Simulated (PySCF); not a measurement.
## Geometry relaxation of CH$_{6}$FOSi$_{2}$ (part 1 of 2)

CH$_{6}$FOSi$_{2}$, multiplicity 2, SMILES O[Si](F)C[SiH3], computed with PBE0-D3(BJ)/def2-SVP geometry optimisation, gas phase (PySCF 2.14.0).

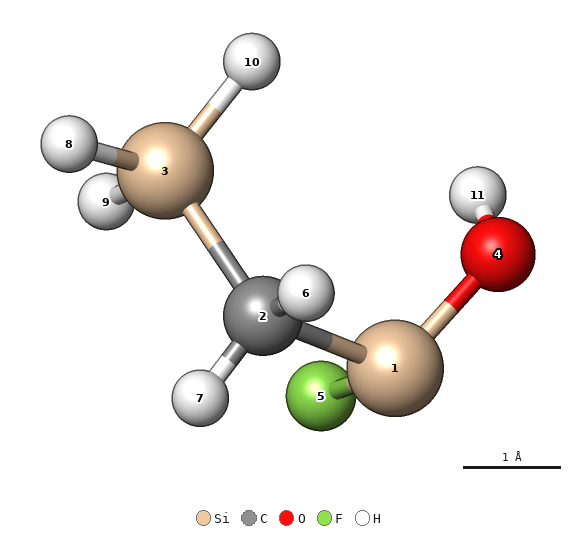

*The structure as given in the input (ball-and-stick view, seen at a tilt; atoms are numbered from 1 in the order of the input).*

Bond lengths as drawn: C–H 1.09 to 1.10 Å, C–Si 1.91 to 1.92 Å, F–Si 1.64 Å, H–O 0.98 Å, H–Si 1.43 to 1.46 Å and O–Si 1.64 Å.

**The input**
```
{"job": {"xc": "PBE0", "basis": "def2-SVP", "d3": "d3bj", "grid": 2, "kind": "geom", "shake": 0.01}, "charge": 0, "multiplicity": 2}
Si     1.681238    -0.158490    -0.425705
C      0.395051    -0.230888     0.983983
Si    -1.424747    -0.065056     0.381989
O      1.595336     1.196713    -1.353391
F      1.240753    -1.349884    -1.461405
H      0.610773     0.560507     1.710694
H      0.536132    -1.176950     1.506538
H     -2.268341    -0.153651     1.553138
H     -1.719681    -1.121126    -0.543016
H     -1.581438     1.241508    -0.242790
H      0.967612     1.228815    -2.099736
```

The first line tells a small driver script what to run in PySCF; the rest is the geometry in Å.

Machine: 1 CPU thread, shared host.

Run as:
```bash
OMP_NUM_THREADS=1 python <driver script> task.json out
```

**What the program printed**
```
step   0  E = -795.01108211  max force = 0.031850
step   1  E = -795.01579289  max force = 0.005729
step   2  E = -795.01620602  max force = 0.001644
step   3  E = -795.01639336  max force = 0.002116
step   4  E = -795.01660170  max force = 0.003185
step   5  E = -795.01721394  max force = 0.007370
step   6  E = -795.01751105  max force = 0.007150
step   7  E = -795.01823682  max force = 0.003914
step   8  E = -795.01866676  max force = 0.001824
step   9  E = -795.01875763  max force = 0.001620
step  10  E = -795.01882577  max force = 0.000616
step  11  E = -795.01884207  max force = 0.000260
step  12  E = -795.01887201  max force = 0.001032
step  13  E = -795.01891456  max force = 0.001631
step  14  E = -795.01896759  max force = 0.001489
step  15  E = -795.01900967  max force = 0.000614
step  16  E = -795.01902828  max force = 0.000438
step  17  E = -795.01903517  max force = 0.000694
step  18  E = -795.01903478  max force = 0.001077
step  19  E = -795.01905719  max force = 0.000802
step  20  E = -795.01908667  max force = 0.000695
step  21  E = -795.01909416  max force = 0.000796
step  22  E = -795.01910354  max force = 0.000611
step  23  E = -795.01910628  max force = 0.000137
optimisation converged
```

**Trajectory as extended XYZ (Å, eV, eV/Å), 24 frames, from step=0 to step=23**
```
11
Properties=species:S:1:pos:R:3:forces:R:3 step=0 energy=-21633.35345
Si    1.6812   -0.1585   -0.4257   -0.5424  -0.3781   0.1820
C     0.3951   -0.2309    0.9840   -0.0490   0.3309  -0.8245
Si   -1.4247   -0.0651    0.3820    1.6378   0.1904   0.6688
O     1.5953    1.1967   -1.3534   -0.3720   0.6175  -0.4307
F     1.2408   -1.3499   -1.4614    0.0510  -0.1985   0.1140
H     0.6108    0.5605    1.7107    0.0272   0.2322   0.1132
H     0.5361   -1.1769    1.5065   -0.0096  -0.4420   0.1704
H    -2.2683   -0.1537    1.5531   -0.7035  -0.0496   0.6975
H    -1.7197   -1.1211   -0.5430   -0.3201  -0.8103  -0.7846
H    -1.5814    1.2415   -0.2428   -0.1549   0.6209  -0.3824
H     0.9676    1.2288   -2.0997    0.4357  -0.1133   0.4763
11
Properties=species:S:1:pos:R:3:forces:R:3 step=1 energy=-21633.48163
Si    1.5333   -0.3351   -0.6666    0.1603   0.1730   0.1037
C     0.5477   -0.2303    0.9305   -0.0878  -0.1313   0.1150
Si   -1.3022    0.0041    0.6115    0.0664   0.0552  -0.1741
O     1.3827    1.0647   -1.5515    0.0810  -0.1392   0.2946
F     0.8980   -1.5571   -1.5464   -0.0628   0.0380  -0.0244
H     0.9201    0.5953    1.5609    0.0555   0.0010  -0.0953
H     0.7128   -1.1674    1.4937   -0.0335   0.0557  -0.0436
H    -2.1268   -0.0602    1.8510    0.0330   0.0079   0.1187
H    -1.7683   -1.0577   -0.3214   -0.0593  -0.0738  -0.0425
H    -1.5263    1.3266   -0.0483   -0.0052   0.0119   0.0296
H     0.7895    1.0514   -2.3037   -0.1476   0.0017  -0.2818
11
Properties=species:S:1:pos:R:3:forces:R:3 step=2 energy=-21633.49287
Si    1.5442   -0.3274   -0.6555    0.0534   0.0732   0.0156
C     0.5421   -0.2364    0.9278   -0.0280  -0.0641   0.0431
Si   -1.3049    0.0042    0.6034    0.0017   0.0145  -0.0735
O     1.3731    1.0647   -1.5435   -0.0845  -0.0084   0.0136
F     0.9087   -1.5426   -1.5448   -0.0265  -0.0270  -0.0369
H     0.9191    0.5911    1.5510    0.0165   0.0178  -0.0171
H     0.7024   -1.1714    1.4916   -0.0150   0.0095  -0.0028
H    -2.0994   -0.0539    1.8677    0.0255   0.0072   0.0286
H    -1.7961   -1.0609   -0.3208   -0.0078  -0.0012   0.0155
H    -1.5310    1.3309   -0.0470   -0.0020  -0.0031   0.0155
H     0.8022    1.0358   -2.3201    0.0667  -0.0184  -0.0017
11
Properties=species:S:1:pos:R:3:forces:R:3 step=3 energy=-21633.49797
Si    1.5478   -0.3177   -0.6515    0.0116  -0.0559  -0.0143
C     0.5330   -0.2437    0.9246    0.0294   0.0116  -0.0413
Si   -1.3122    0.0051    0.6043   -0.0227   0.0061   0.0249
O     1.3606    1.0699   -1.5403   -0.1088   0.0655  -0.0239
F     0.9303   -1.5339   -1.5552   -0.0053  -0.0186  -0.0121
H     0.9127    0.5864    1.5431   -0.0095   0.0077   0.0230
H     0.6908   -1.1773    1.4893    0.0039  -0.0105   0.0068
H    -2.0736   -0.0461    1.8913   -0.0018   0.0044  -0.0197
H    -1.8283   -1.0614   -0.3063    0.0133   0.0166   0.0216
H    -1.5421    1.3345   -0.0374    0.0010  -0.0055  -0.0020
H     0.8415    1.0183   -2.3520    0.0889  -0.0214   0.0370
11
Properties=species:S:1:pos:R:3:forces:R:3 step=4 energy=-21633.50364
Si    1.5470   -0.3081   -0.6515   -0.0278  -0.1638  -0.0548
C     0.5242   -0.2524    0.9192    0.0635   0.0897  -0.0850
Si   -1.3214    0.0080    0.6123   -0.0202   0.0032   0.0895
O     1.3306    1.0778   -1.5352   -0.1123   0.1106  -0.0216
F     0.9547   -1.5273   -1.5715    0.0167   0.0017   0.0212
H     0.9062    0.5795    1.5349   -0.0237  -0.0121   0.0489
H     0.6821   -1.1852    1.4837    0.0179  -0.0217   0.0114
H    -2.0503   -0.0337    1.9197   -0.0239  -0.0006  -0.0452
H    -1.8632   -1.0599   -0.2811    0.0200   0.0165   0.0120
H    -1.5548    1.3384   -0.0234    0.0041  -0.0045  -0.0152
H     0.9053    0.9972   -2.3971    0.0857  -0.0190   0.0388
11
Properties=species:S:1:pos:R:3:forces:R:3 step=5 energy=-21633.52030
Si    1.5252   -0.2933   -0.6701   -0.1454  -0.3790  -0.2299
C     0.4993   -0.2750    0.8943    0.1417   0.2864  -0.1657
Si   -1.3505    0.0158    0.6462   -0.0099  -0.0233   0.2180
O     1.1871    1.0769   -1.5406   -0.0876   0.1667   0.0297
F     1.0194   -1.5343   -1.6210    0.0921   0.0364   0.1564
H     0.8908    0.5653    1.4956   -0.0433  -0.0649   0.0999
H     0.6665   -1.2013    1.4635    0.0350  -0.0479   0.0168
H    -1.9783    0.0154    2.0081   -0.0797  -0.0115  -0.0903
H    -1.9686   -1.0648   -0.1784    0.0291   0.0182  -0.0141
H    -1.5984    1.3411    0.0118    0.0097   0.0046  -0.0466
H     1.1680    0.9883   -2.4996    0.0585   0.0143   0.0259
11
Properties=species:S:1:pos:R:3:forces:R:3 step=6 energy=-21633.52839
Si    1.4924   -0.3168   -0.7099   -0.2522  -0.3612  -0.3677
C     0.4827   -0.2869    0.8580    0.1551   0.2796  -0.1577
Si   -1.3725    0.0242    0.6699    0.0208  -0.0491   0.2811
O     1.0295    1.0178   -1.5821    0.0779   0.1482   0.0491
F     1.0803   -1.6084   -1.6422    0.1244   0.0977   0.3011
H     0.8866    0.5677    1.4327   -0.0380  -0.0934   0.0912
H     0.6626   -1.1976    1.4466    0.0026  -0.0674   0.0298
H    -1.9185    0.0860    2.0663   -0.1064  -0.0186  -0.1013
H    -2.0507   -1.0799   -0.0704    0.0267   0.0118  -0.0379
H    -1.6343    1.3303    0.0065    0.0098   0.0092  -0.0674
H     1.4023    1.0977   -2.4656   -0.0207   0.0433  -0.0203
11
Properties=species:S:1:pos:R:3:forces:R:3 step=7 energy=-21633.54814
Si    1.4882   -0.3157   -0.7077   -0.0721  -0.1893  -0.1896
C     0.4940   -0.2748    0.8714    0.0569   0.2012  -0.0637
Si   -1.3631    0.0242    0.6719    0.0173  -0.0136   0.1336
O     1.0704    1.0421   -1.5697   -0.0224   0.0068   0.0431
F     1.0500   -1.6093   -1.6165    0.0384   0.0760   0.1592
H     0.8971    0.5674    1.4626   -0.0136  -0.0567   0.0496
H     0.6706   -1.1950    1.4496    0.0070  -0.0374  -0.0100
H    -1.9698    0.0598    2.0412   -0.0487  -0.0161  -0.0487
H    -2.0056   -1.0716   -0.1107    0.0134  -0.0047  -0.0335
H    -1.6172    1.3343    0.0090    0.0053  -0.0002  -0.0335
H     1.3459    1.0729   -2.4912    0.0186   0.0341  -0.0067
11
Properties=species:S:1:pos:R:3:forces:R:3 step=8 energy=-21633.55983
Si    1.4701   -0.3301   -0.7212    0.0341   0.0744  -0.0195
C     0.5037   -0.2589    0.8715   -0.0109   0.0448   0.0938
Si   -1.3562    0.0299    0.6756    0.0164   0.0090  -0.0427
O     1.0316    1.0247   -1.5802   -0.0113  -0.0846   0.0163
F     1.0320   -1.6559   -1.5688   -0.0421  -0.0035   0.0001
H     0.9128    0.5723    1.4722    0.0110  -0.0167  -0.0009
H     0.6787   -1.1854    1.4434   -0.0096  -0.0095  -0.0254
H    -2.0083    0.0558    2.0213    0.0033  -0.0134   0.0151
H    -1.9704   -1.0672   -0.1279   -0.0001  -0.0153  -0.0220
H    -1.6065    1.3351   -0.0010   -0.0067  -0.0038   0.0063
H     1.3729    1.1138   -2.4750    0.0159   0.0184  -0.0211
11
Properties=species:S:1:pos:R:3:forces:R:3 step=9 energy=-21633.56231
Si    1.4680   -0.3269   -0.7183    0.0228   0.0766   0.0264
C     0.5091   -0.2487    0.8802    0.0097   0.0177   0.0833
Si   -1.3502    0.0305    0.6710   -0.0030   0.0014  -0.0653
O     1.0293    1.0227   -1.5832   -0.0115  -0.0502  -0.0030
F     1.0064   -1.6558   -1.5466   -0.0315  -0.0386  -0.0324
H     0.9193    0.5745    1.4901    0.0066  -0.0042  -0.0099
H     0.6805   -1.1824    1.4419   -0.0092  -0.0036  -0.0186
H    -2.0222    0.0320    2.0070    0.0092  -0.0091   0.0171
H    -1.9415   -1.0626   -0.1568    0.0019  -0.0020  -0.0065
H    -1.6043    1.3402    0.0045   -0.0074   0.0012   0.0156
H     1.3661    1.1106   -2.4800    0.0124   0.0109  -0.0067
11
Properties=species:S:1:pos:R:3:forces:R:3 step=10 energy=-21633.56416
Si    1.4626   -0.3240   -0.7164    0.0098   0.0317   0.0315
C     0.5131   -0.2358    0.8888    0.0163  -0.0148   0.0172
Si   -1.3462    0.0324    0.6641   -0.0153  -0.0084  -0.0305
O     1.0145    1.0114   -1.5961    0.0007   0.0008  -0.0177
F     0.9867   -1.6644   -1.5197   -0.0074  -0.0254  -0.0187
H     0.9250    0.5789    1.5077    0.0009   0.0081  -0.0169
H     0.6796   -1.1779    1.4379   -0.0101   0.0005  -0.0010
H    -2.0299   -0.0006    1.9945    0.0051  -0.0040   0.0040
H    -1.9139   -1.0534   -0.1904    0.0046   0.0102   0.0028
H    -1.6115    1.3507    0.0196   -0.0010   0.0065   0.0156
H     1.3804    1.1168   -2.4800   -0.0037  -0.0053   0.0139
11
Properties=species:S:1:pos:R:3:forces:R:3 step=11 energy=-21633.56460
Si    1.4642   -0.3211   -0.7128   -0.0023  -0.0065   0.0111
C     0.5134   -0.2331    0.8915    0.0087  -0.0128  -0.0069
Si   -1.3458    0.0337    0.6608   -0.0065  -0.0025  -0.0057
O     1.0129    1.0086   -1.5988   -0.0041   0.0134  -0.0046
F     0.9881   -1.6651   -1.5124    0.0075  -0.0071  -0.0034
H     0.9242    0.5800    1.5128   -0.0001   0.0071  -0.0087
H     0.6774   -1.1778    1.4367   -0.0062   0.0029   0.0072
H    -2.0317   -0.0163    1.9898    0.0001  -0.0044  -0.0016
H    -1.9072   -1.0441   -0.2071    0.0020   0.0074  -0.0016
H    -1.6133    1.3592    0.0325    0.0012   0.0060   0.0109
H     1.3782    1.1103   -2.4830   -0.0002  -0.0034   0.0033
11
Properties=species:S:1:pos:R:3:forces:R:3 step=12 energy=-21633.56542
Si    1.4680   -0.3166   -0.7058   -0.0125  -0.0531  -0.0184
C     0.5127   -0.2296    0.8955   -0.0106  -0.0105  -0.0388
Si   -1.3458    0.0381    0.6546    0.0103   0.0096   0.0302
O     1.0049    1.0005   -1.6044   -0.0090   0.0226   0.0129
F     1.0045   -1.6715   -1.4972    0.0227   0.0242   0.0190
H     0.9207    0.5810    1.5213    0.0018   0.0021   0.0039
H     0.6712   -1.1784    1.4348    0.0019   0.0070   0.0187
H    -2.0376   -0.0507    1.9788   -0.0073  -0.0065  -0.0085
H    -1.8967   -1.0176   -0.2452   -0.0035   0.0018  -0.0106
H    -1.6143    1.3810    0.0654    0.0035   0.0035   0.0015
H     1.3727    1.0981   -2.4878    0.0026  -0.0007  -0.0099
11
Properties=species:S:1:pos:R:3:forces:R:3 step=13 energy=-21633.56658
Si    1.4754   -0.3099   -0.6940   -0.0173  -0.0838  -0.0407
C     0.5115   -0.2267    0.9016   -0.0310  -0.0055  -0.0568
Si   -1.3449    0.0467    0.6451    0.0252   0.0195   0.0552
O     0.9908    0.9879   -1.6097   -0.0131   0.0240   0.0258
F     1.0382   -1.6819   -1.4730    0.0302   0.0463   0.0322
H     0.9149    0.5794    1.5358    0.0058  -0.0050   0.0157
H     0.6616   -1.1810    1.4334    0.0114   0.0109   0.0270
H    -2.0519   -0.1076    1.9552   -0.0123  -0.0085  -0.0127
H    -1.8790   -0.9664   -0.3110   -0.0093  -0.0023  -0.0177
H    -1.6106    1.4172    0.1221    0.0055   0.0006  -0.0086
H     1.3544    1.0765   -2.4956    0.0048   0.0038  -0.0194
```

The PBE0-D3(BJ)/def2-SVP geometry optimisation behind this (11 atoms in its input) took 4 min of wall time on one thread of AMD EPYC 7R43, with a peak memory of 0.58 GiB. The machine was shared with other jobs, which can slow a run.
